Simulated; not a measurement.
# BaNiSn in the AlB2 type: phonon-mediated transition temperature

What Tc do the phonons of BaNiSn in the AlB2 type give, and how does it depend on μ*? The cell shown first is a relaxed one, from steps not shown here.

Method: DFT PBE, scalar-relativistic, plane waves, PAW; PAW set soft_1.

The structure was built from a prototype and need not be the compound's stable phase.

### 1. The cell after earlier relaxation steps

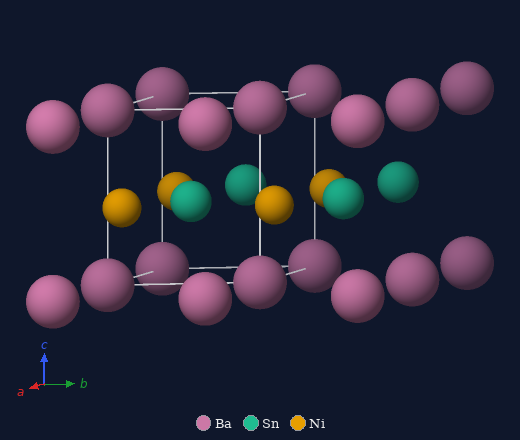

The starting structure, seen slightly off an axis (barium pink, tin teal, nickel orange). 2×2×1 cells are drawn. Some periodic images of atoms are drawn too.

### 2. Resistivity: q 3×3×2, k 6×6×4, scattering 8×8×8

The run that gives the couplings also evaluates McMillan's and Allen and Dynes's formulas and, where asked, the Eliashberg equations, over a range of μ*.

Input file input.yaml:

```yaml
crystal:
  lattice:
    - [4.4572274961, -2.6754e-06, 0.0]
    - [-2.2286114311, 3.8600735798, 0.0]
    - [0.0, 0.0, 5.0782669041]
  atoms:
    - { symbol: Ba, position: [0.0, 0.0, 0.0] }
    - { symbol: Sn, position: [0.3333333333, 0.6666666667, 0.5] }
    - { symbol: Ni, position: [0.6666666667, 0.3333333333, 0.5] }
kpoints:
  mp_grid: { grid: [6, 6, 4] }
hamiltonian:
  xc: pbe
  pseudopotentials: { kind: paw, paw: { folder: soft_1 } }
scf:
  occupations: { method: methfessel_paxton, width: 0.2 }
output:
  eigenvalues: true
phonons:
  method: dfpt
  qmesh: [3, 3, 2]
  temperatures: { t_max: 1000, t_step: 50 }
  qpath:
    path:
      - [[0.0, 0.0, 0.0], [0.5, 0.0, 0.0], [0.33333333, 0.33333333, 0.0], [0.0, 0.0, 0.0], [0.0, 0.0, 0.5], [0.5, 0.0, 0.5], [0.33333333, 0.33333333, 0.5], [0.0, 0.0, 0.5]]
      - [[0.5, 0.0, 0.5], [0.5, 0.0, 0.0]]
      - [[0.33333333, 0.33333333, 0.5], [0.33333333, 0.33333333, 0.0]]
    npoints: 10
  electrical_resistivity:
    mesh: [8, 8, 8]
    temperatures: [20.0, 50.0, 77.0, 100.0, 150.0, 200.0, 300.0, 400.0, 600.0, 800.0]
  superconductivity: { mesh: [8, 8, 8] }
```

Command:

```
$ dft run input.yaml --threads 4 --pin off --max-ram 12288MiB --backend cpu --events-out ev --progress --plain --runs-dir out
```

Numbers of over 12 decimals in the logs are rounded to 6 here.

Log:

```text
Warning: phonons: the dynamical matrix that this run interpolates holds no multipole term above the dipole-dipole one, and a site of this crystal is no centre of inversion, so its interpolated transverse optical and acoustic branches and sound speeds can stay off near Gamma, and the density of states and the thermodynamics with them. What a run solves at a wave vector of phonons.qpoints, Gamma apart, where the deck admits one, is free of this, and under fd what a larger phonons.supercell samples
Engine: dft, x86_64-unknown-linux-gnu
Pseudopotentials: kind: paw
Pseudopotential: Ba, paw, valence charge 10, recommended cutoff 420 eV (normal), soft_1/Ba.paw
Pseudopotential: Sn, paw, valence charge 14, recommended cutoff 420 eV (normal), soft_1/Sn.paw
Pseudopotential: Ni, paw, valence charge 18, recommended cutoff 420 eV (normal), soft_1/Ni.paw
Functional definition: PBE
  parameter kappa = 0.804
  parameter beta = 0.066725
  exchange = pbe_x(kappa = kappa, mu = beta*pi^2/3)
  correlation = pbe_c(beta = beta)
Crystal: 3 atoms, lattice volume = 87.373 Å³
Basis set: ecut = 420 eV, 1739 PW (Γ), exchange–correlation on 60×60×72 points (8 copies of the dense FFT grid, shifted against one another)
Bands: 26, of which v1, the nominal top of the filled ones, is band 21 counted from 1 (20 counted from 0)
Symmetry: 12 space group operations
k-points: 21 of 144 (time reversal used)
Non-local potential: Ba, projectors of the file, l = 0: 3, l = 1: 2, l = 2: 2, l = 3: 2
Non-local potential: Sn, projectors of the file, l = 0: 2, l = 1: 2, l = 2: 2, l = 3: 1
Non-local potential: Ni, projectors of the file, l = 0: 3, l = 1: 2, l = 2: 3, l = 3: 1
PAW form: soft (Blöchl's): semilocal exchange-correlation on the pseudo side does not see the compensation charge
PAW one-centre angular grid: Ba, 194 points (default); XC on 64 Gauss nodes
PAW one-centre angular grid: Sn, 590 points (default); XC on 64 Gauss nodes
PAW one-centre angular grid: Ni, 590 points (default); XC on 64 Gauss nodes
Initial density: superposition of atomic densities (chi_scale 0.1, normalization cell, long waves kept (reshape's long-wave potential 0.00 eV rms))
Initial wavefunctions: pseudopotential atomic-orbital guess
Functional: x = pbe(κ = 0.804, μ = 0.219515), c = pbe(β = 0.066725)
SCF iter   1: F=—  HF=-17815.459571 eV  |F-HF|=—  |Δ(HF+E_count)|=         —  Δρ=4.44e-2  dr2=2.64e0  ethr=3.10e-3  ⟨swp⟩=8.3  Hψ=2862  notcnv=0
preconditioner: auto → Kerker (q_TF=auto, 2.415 Å⁻¹)  [metal: Δε(μ)=0.036 eV  Ē_g=11.838 eV  σ=0.200 eV  W_gap=0.15  n_scr=20 (ndim 8)  ℏωp=22.5 eV  f_vac=0.000  D(μ)=3.93/eV (n_scr^D=28)]
SCF iter   2: F=—  HF=-17814.981590 eV  |F-HF|=—  |Δ(HF+E_count)|=   4.78e-1  S|Δr|=    0.00e0  Δρ=2.14e-2  dr2=8.37e-1  ethr=3.10e-3  ⟨swp⟩=3.9  Hψ=1185  notcnv=0  defer=4
SCF iter   3: F=—  HF=-17814.739466 eV  |F-HF|=—  |Δ(HF+E_count)|=   2.42e-1  S|Δr|=    0.00e0  Δρ=9.93e-3  dr2=1.05e-1  ethr=1.99e-3  ⟨swp⟩=2.8  Hψ=846  notcnv=0  defer=4
SCF iter   4: F=—  HF=-17814.721367 eV  |F-HF|=—  |Δ(HF+E_count)|=   1.81e-2  S|Δr|=    0.00e0  Δρ=4.74e-3  dr2=1.65e-2  ethr=2.51e-4  ⟨swp⟩=2.1  Hψ=876  notcnv=0  defer=3
SCF iter   5: F=—  HF=-17814.721495 eV  |F-HF|=—  |Δ(HF+E_count)|=   1.29e-4  S|Δr|=    0.00e0  Δρ=1.17e-3  dr2=1.96e-3  ethr=3.93e-5  ⟨swp⟩=2.0  Hψ=873  notcnv=0  defer=4
SCF iter   6: F=—  HF=-17814.721698 eV  |F-HF|=—  |Δ(HF+E_count)|=   2.02e-4  S|Δr|=    0.00e0  Δρ=5.17e-4  dr2=3.35e-4  ethr=4.67e-6  ⟨swp⟩=2.5  Hψ=864  notcnv=0  defer=4
SCF iter   7: F=—  HF=-17814.721698 eV  |F-HF|=—  |Δ(HF+E_count)|=   2.85e-7  S|Δr|=    0.00e0  Δρ=3.54e-4  dr2=1.41e-4  ethr=7.97e-7  ⟨swp⟩=3.0  Hψ=994  notcnv=0  defer=4
SCF iter   8: F=—  HF=-17814.721702 eV  |F-HF|=—  |Δ(HF+E_count)|=   4.47e-6  S|Δr|=    0.00e0  Δρ=9.60e-5  dr2=1.26e-5  ethr=3.36e-7  ⟨swp⟩=2.3  Hψ=682  notcnv=0  defer=4
SCF iter   9: F=—  HF=-17814.721664 eV  |F-HF|=—  |Δ(HF+E_count)|=   3.81e-5  S|Δr|=    0.00e0  Δρ=3.59e-5  dr2=1.63e-6  ethr=2.99e-8  ⟨swp⟩=2.0  Hψ=689  notcnv=0  defer=4
SCF iter  10: F=—  HF=-17814.721684 eV  |F-HF|=—  |Δ(HF+E_count)|=   1.99e-5  S|Δr|=    0.00e0  Δρ=1.33e-5  dr2=1.41e-7  ethr=3.87e-9  ⟨swp⟩=2.3  Hψ=752  notcnv=0  defer=4
[...]
SCF 1 converged in 15 iterations: F = -17814.721684 eV  dr2 = 9.08e-13
  greatest PAW one-centre occupation: 1.001 electrons in one spin orbital (limit 2), on the Ni atom at site 2 (counted from 0), in its partial waves of l = 1
Initial density: read from a saved state, or passed on in memory by an earlier SCF of this step, an earlier step, the calling program or the single point that the run made first
[...]
eigensolver tolerance schedule: the retry pair's looser diagonalisation over-reported the residual by 84551.54 of it (diagonalisation noise at an unbounded share of the residual, at the tolerance the schedule requests for it); recorded, not acted on — ethr = c·dr2/N_el stays at c = 1.0e-1
preconditioner: auto → Kerker (q_TF=auto, 2.415 Å⁻¹)  [metal: Δε(μ)=0.034 eV  Ē_g=12.631 eV  σ=0.200 eV  W_gap=0.14  n_scr=20 (ndim 8)  ℏωp=22.5 eV  f_vac=0.000  D(μ)=3.58/eV (n_scr^D=22)]
[...]
SCF 2 converged in 10 iterations: F = -17814.721684 eV  dr2 = 7.13e-14
phonons: the bands overlap, so this run is a metal and interpolates without the dipole-dipole term. If the crystal is really an insulator or semiconductor, its LO-TO splitting is missing
NSCF: frozen V_eff on 21 k-points
WARN: eigensolver did not converge (k=11): 1 band(s) unlocked after 20 sweeps at ethr=1.92e-12 eV (storage-precision floor; scheduled 1.00e-12 eV) (lowest unlocked band 25, counted from 0; max residual 1.93e-4 eV among the unlocked bands, 1.93e-4 eV over every band; other slots of this pass that fall short are told together in one closing line; warning suppressed until the next SCF loop or pass starts)
NSCF: frozen V_eff on 60 k-points
DFPT response loops at q = (0, 0, 0) (fractional): preconditioner auto → Kerker (q_TF=auto, 2.415 Å⁻¹) (partly filled bands, converged f_vac=0.000); β = 1.00, the filter's whole step (`scf.mixing.beta` (0.50) is not read by the response loops under this deck's `scf.mixing.preconditioner`; to damp them name `kerker` or `kerker_dos`, under which they read `scf.mixing.beta`, and type it under 1.00, their step now; both keys bind the ground state too); Broyden in place of MSR1
NSCF: frozen V_eff on 120 k-points
DFPT response loops at q = (0, 0, -0.5) (fractional): mixed as the last ones told, above
NSCF: frozen V_eff on 216 k-points
DFPT response loops at q = (0, 0.333333, 0) (fractional): mixed as the last ones told, above
[...]
150.00      5.3471e1              no      2.2714e1      2.2714e1      1.1498e2        5.4902e1          5.0531e1
    200.00      7.2436e1              no      3.0751e1      3.0751e1      1.5581e2        7.4474e1          6.8554e1
    300.00      1.1012e2              no      4.6380e1      4.6380e1      2.3760e2        1.1370e2          1.0452e2
    400.00      1.4795e2              no      6.1556e1      6.1556e1      3.2073e2        1.5361e2          1.4081e2
    600.00      2.2315e2              no      9.0560e1      9.0560e1      4.8834e2        2.3421e2          2.1344e2
    800.00      2.9467e2              no      1.1721e2      1.1721e2      6.4957e2        3.1253e2          2.8293e2
  mean free path at 20 K (of a tensor a third of its trace): 181 nm by what each carries, 126 by the Fermi surface alone
  Hall coefficient in a weak field at 20 K (a third of the trace): 1.941e-10 m³/C (how far it moves between the two finest meshes is not known); by each state's relaxation time: 2.332e-10 m³/C; by a constant relaxation time: 6.741e-11 m³/C
  mean free path at 50 K (of a tensor a third of its trace): 21.3 nm by what each carries, 16.9 by the Fermi surface alone
  Hall coefficient in a weak field at 50 K (a third of the trace): 1.460e-10 m³/C (how far it moves between the two finest meshes is not known); by each state's relaxation time: 1.643e-10 m³/C; by a constant relaxation time: 6.271e-11 m³/C
  mean free path at 77 K (of a tensor a third of its trace): 11.2 nm by what each carries, 9.16 by the Fermi surface alone
  Hall coefficient in a weak field at 77 K (a third of the trace): 1.306e-10 m³/C (how far it moves between the two finest meshes is not known); by each state's relaxation time: 1.459e-10 m³/C; by a constant relaxation time: 6.002e-11 m³/C
  mean free path at 100 K (of a tensor a third of its trace): 8.12 nm by what each carries, 6.65 by the Fermi surface alone
  Hall coefficient in a weak field at 100 K (a third of the trace): 1.248e-10 m³/C (how far it moves between the two finest meshes is not known); by each state's relaxation time: 1.389e-10 m³/C; by a constant relaxation time: 5.887e-11 m³/C
  mean free path at 150 K (of a tensor a third of its trace): 5.16 nm by what each carries, 4.23 by the Fermi surface alone
  Hall coefficient in a weak field at 150 K (a third of the trace): 1.215e-10 m³/C (how far it moves between the two finest meshes is not known); by each state's relaxation time: 1.334e-10 m³/C; by a constant relaxation time: 5.922e-11 m³/C
  mean free path at 200 K (of a tensor a third of its trace): 3.83 nm by what each carries, 3.12 by the Fermi surface alone
  Hall coefficient in a weak field at 200 K (a third of the trace): 1.244e-10 m³/C (how far it moves between the two finest meshes is not known); by each state's relaxation time: 1.341e-10 m³/C; by a constant relaxation time: 6.241e-11 m³/C
  mean free path at 300 K (of a tensor a third of its trace): 2.56 nm by what each carries, 2.06 by the Fermi surface alone
  Hall coefficient in a weak field at 300 K (a third of the trace): 1.364e-10 m³/C (how far it moves between the two finest meshes is not known); by each state's relaxation time: 1.414e-10 m³/C; by a constant relaxation time: 7.266e-11 m³/C
  mean free path at 400 K (of a tensor a third of its trace): 1.94 nm by what each carries, 1.55 by the Fermi surface alone
  Hall coefficient in a weak field at 400 K (a third of the trace): 1.481e-10 m³/C (how far it moves between the two finest meshes is not known); by each state's relaxation time: 1.496e-10 m³/C; by a constant relaxation time: 8.390e-11 m³/C
  mean free path at 600 K (of a tensor a third of its trace): 1.33 nm by what each carries, 1.05 by the Fermi surface alone
  Hall coefficient in a weak field at 600 K (a third of the trace): 1.663e-10 m³/C (how far it moves between the two finest meshes is not known); by each state's relaxation time: 1.642e-10 m³/C; by a constant relaxation time: 1.042e-10 m³/C
  mean free path at 800 K (of a tensor a third of its trace): 1.04 nm by what each carries, 0.804 by the Fermi surface alone
  Hall coefficient in a weak field at 800 K (a third of the trace): 1.815e-10 m³/C (how far it moves between the two finest meshes is not known); by each state's relaxation time: 1.788e-10 m³/C; by a constant relaxation time: 1.211e-10 m³/C
  the resistivity times a path that all electrons share, by the Fermi surface of the deck's mesh alone (a third of the trace): 1.764e-15 Ω·m²
  not converged in the mesh (λ; λ_tr; the resistivity at 20 K by 19.22 %; the resistivity at 50 K by 19.68 %; the resistivity at 77 K by 25.21 %; the resistivity at 100 K by 27.39 %; the resistivity at 150 K by 30.44 %; the resistivity at 200 K by 30.61 %; the resistivity at 300 K by 32.83 %; the resistivity at 400 K by 37.22 %; the resistivity at 600 K by 44.47 %; the resistivity at 800 K by 48.55 %): between neighb [...]
  vibrations of 18 cells: unjudged by the run; compare a larger repeat
  the changes of the potential over all sites missed a rigid shift's by 0.00 % (the site terms' by 0.00 %)
  at the force constants' own smearing the fine mesh and the k-points of their solves give squared frequencies that differ by 29.4 % of the larger at the most, at (0.3333, 0.3333, -0.5)
--- Superconductivity: potentials and phonons of a 3×3×2 supercell ---
           mesh         λ    ħω_log (meV)  μ* declared at (meV)
          8×8×8    0.7430           7.244                9.542
          4×4×4    0.4332           7.449                9.635
  λ by the species' shares of the modes' patterns: Ba 0.2713, Sn 0.2273, Ni 0.2444
  with the Fermi level up to 23.8 meV (the hardest mode) off, states and modes as they are: density of states 1.7253 to 1.9204 /eV of one spin and cell, λ 0.6740 to 0.7641
  transition temperature on the deck's mesh (K), isotropic and anisotropic, restricted to the Fermi surface (FSR) and over the full bandwidth (FBW), and the last with the density of states resolved in a narrower window:
        μ*   McMillan   Allen–Dynes      iso. FSR      iso. FBW    aniso. FSR    aniso. FBW  narrow window
      0.08      3.873         4.064         3.788         3.790         4.013         4.021          4.016
      0.10      3.362         3.511         3.208         3.211         3.439         3.446          3.443
      0.12      2.875         2.992         2.679         2.680         2.914         2.918          2.917
      0.13      2.643         2.745         2.434         2.433         2.669         2.671          2.672
      0.14      2.418         2.507         2.202         2.200         2.437         2.437          2.439
      0.16      1.993         2.061         1.778         1.772         2.010         2.006          2.011
      0.20      1.257         1.293         1.087         1.074         1.304         1.292          1.301
  isotope coefficients −∂ln Tc/∂ln M under μ* = 0.13, the force constants as they are, of the isotropic transitions restricted to the Fermi surface and over the full bandwidth: Ba 0.125 and 0.125, Sn 0.158 and 0.158, Ni 0.134 and 0.134
  gaps at the Fermi level over the full bandwidth under μ* = 0.1, 0.861 K: 0.298 to 0.792 meV
  gaps at the Fermi level over the full bandwidth under μ* = 0.13, 0.668 K: 0.207 to 0.618 meV
  gaps at the Fermi level over the full bandwidth under μ* = 0.16, 0.502 K: 0.137 to 0.468 meV
  not converged in the mesh (λ, the transition temperature): between neighbouring meshes, the two finest first, λ moves by 41.69 % and the anisotropic transition temperature over the full bandwidth at μ* = 0.13 by 88.17 %; converged means that the two finest part by at most 2.00 % and 5.00 %
  vibrations of 18 cells: unjudged by the run; compare a larger repeat
  the changes of the potential over all sites missed a rigid shift's by 0.00 % (the site terms' by 0.00 %)
  at the force constants' own smearing the fine mesh and the k-points of their solves give squared frequencies that differ by 29.4 % of the larger at the most, at (0.3333, 0.3333, -0.5)
[key lines of the parts left out:]
SCF converged after 15 iterations
Free energy (F): -17814.721684 eV
Fermi energy:    9.533365 eV
```

The job ended after 8.4 min (4 threads of Intel Xeon at 2.80GHz (Skylake/Cascade Lake), shared host; peak memory 5.4 GiB; 32 min of CPU time).

This run has no spin polarisation, although Ni can carry a moment.

Numbers from this step:

| Quantity | Value |
| --- | --- |
| volume per atom | 29.12 Å³/atom |
| metallic on mesh | yes |
| gap on the k-mesh | 0 eV |
| zero point energy | 0.05412 eV/cell |
| share of imaginary modes in the plain interpolation between solved wavevectors | 0 |
| highest frequency, solved or plainly interpolated | 193.8 cm⁻¹ |
| Debye temperature (second moment) | 203 K |
| resistivity at 300 K | 110.1 μΩ cm, mean of the axes |
| coupling constant λ | 0.743 |
| density of states at the Fermi level | 1.898 states/eV a spin and cell |
| log mean phonon energy ħω_log | 7.244 meV |
| transport coupling constant λ_tr | 0.8497, 0.8497, 0.8161 (xx, yy, zz) |
| Drude plasma energy | 4.56, 4.56, 1.993 eV (xx, yy, zz) |
| resistivity times mean free path | 11.43, 11.43, 30.07 × 10⁻¹⁶ Ω m² (xx, yy, zz) |
| second-moment phonon energy ħω₂ | 9.542 meV |

Transition temperatures:

```csv
μ*,McMillan Tc (K),Allen–Dynes Tc (K),isotropic Fermi-surface Tc (K),isotropic full bandwidth Tc (K),anisotropic Fermi-surface Tc (K),anisotropic full bandwidth Tc (K),anisotropic narrow window Tc (K)
0.08,3.87,4.06,3.79,3.79,4.01,4.02,4.02
0.1,3.36,3.51,3.21,3.21,3.44,3.45,3.44
0.12,2.88,2.99,2.68,2.68,2.91,2.92,2.92
0.13,2.64,2.74,2.43,2.43,2.67,2.67,2.67
0.14,2.42,2.51,2.2,2.2,2.44,2.44,2.44
0.16,1.99,2.06,1.78,1.77,2.01,2.01,2.01
0.2,1.26,1.29,1.09,1.07,1.3,1.29,1.3
```

(Continued in part 2 of 2.)

[Logs are printed without paths, hosts, clocks, repeated set-up lines and the standing remarks that a program may print on its own settings, such as how far it seeks lower states.]

[Hosts, paths, dates, database ids (printed as entryN), source tags and the programs' standing remarks are cut or masked in the printed files.]
